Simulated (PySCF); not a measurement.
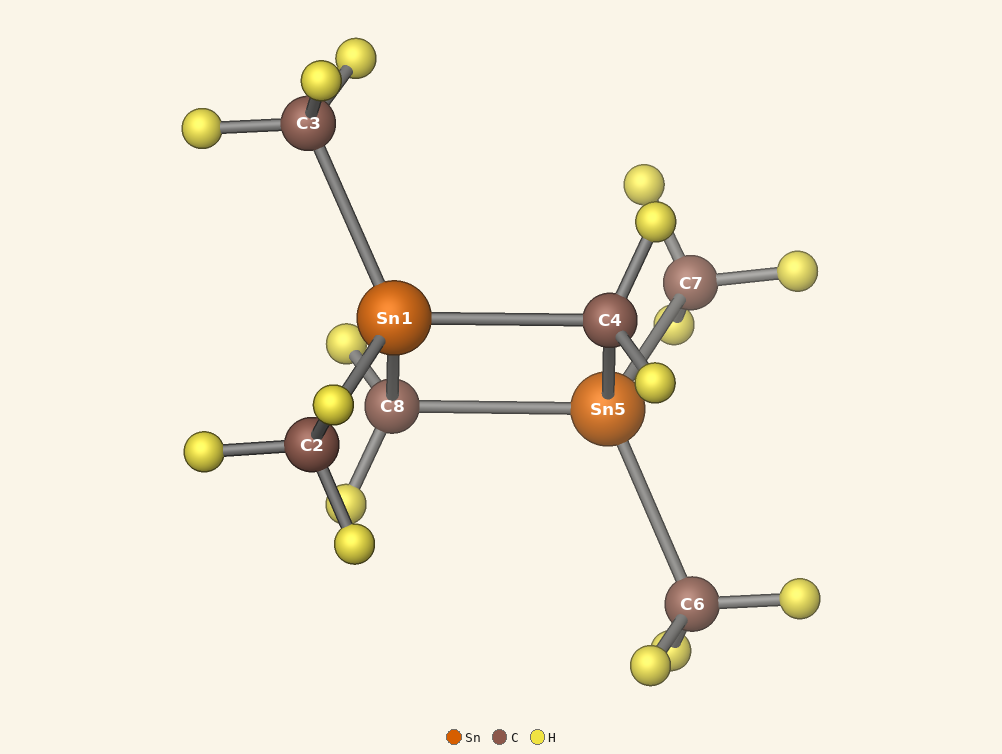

Distant atoms are faded towards the background colour. Computed geometry: PBE0-D3(BJ)/def2-SVP optimisation. No frequency run is at hand to confirm it as a minimum.

Question: What is the conformation of the ring Sn1–C4–Sn5–C8?

Answer: It is planar. The Cremer–Pople amplitude Q is 0.00 Å.

Question: Give the torsion angles round the ring, beginning with the bond from its second to its third atom.

Answer: 0°, 0°, 0°, 0°.

The PBE0-D3(BJ)/def2-SVP geometry optimisation behind this (24 atoms in its input) took 4.3 min on one thread of Arm Neoverse V2, with a peak memory of 1.1 GiB. The host was shared with other jobs, which can slow a run.
